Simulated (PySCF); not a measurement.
AlCl

```yaml
atoms:
  - { symbol: Al, position_ang: [0.0000, 0.0000, -1.2288] }
  - { symbol: Cl, position_ang: [0.0000, 0.0000, 0.9482] }
```

All numbers below come from PBE0/aug-cc-pVDZ(-PP), non-relativistic Hamiltonian with scalar-relativistic core potentials where named, at a bond length of 2.177 Å (PySCF 2.14.0).

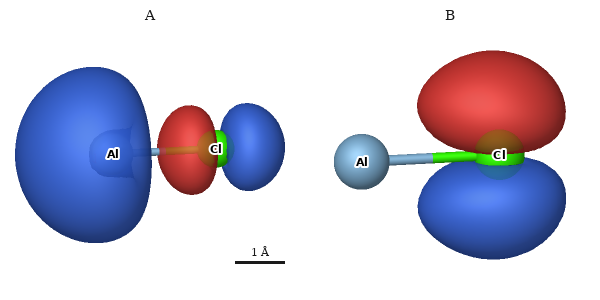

Figure 1. Two frontier orbitals, each drawn at the value that holds 80 % of its norm (blue and red are the two phases), in no order; of a degenerate pair one member is drawn.

Question: Name the orbitals and rank them from lowest to highest energy.

Answer: Orbital B: π, occupied, −9.17 eV; mainly on Cl (95 %).
Orbital A: σ, occupied, −7.12 eV; mainly on Al (85 %).

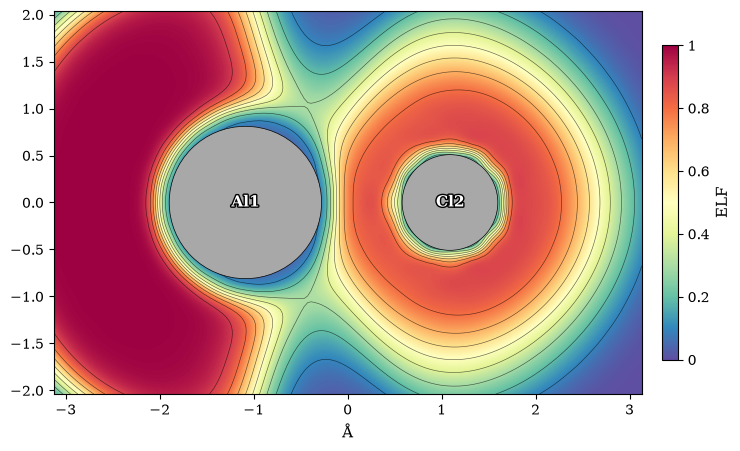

Figure 2. ELF on a plane that holds the molecular axis. Grey discs cover the atomic cores.

Question: Interpret the plot.

Answer:
- Atoms in the plane: Al and Cl.
- Al–Cl (2.18 Å): the ELF peaks at about 0.85 in the valence shell of Cl, 0.9 Å from its nucleus, and is about 0.75 at the midpoint.
- The ELF also peaks beside Al1 and Cl2, away from the bonds: lone-pair regions.

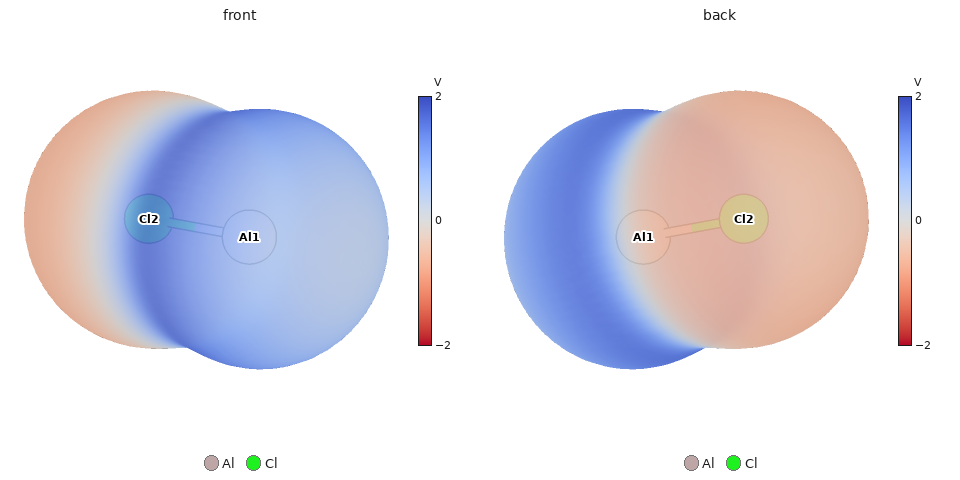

Figure 3. The electrostatic potential painted on the density surface at 0.002 e/bohr³, seen from the front and from behind; red is negative and blue positive.

Question: Where is the surface potential most negative and most positive?

Answer: The most negative region (about −0.6 V, or −14 kcal/mol for a unit charge) lies over Cl2, the most positive (about +1.6 V, or +37 kcal/mol for a unit charge) over Al1.
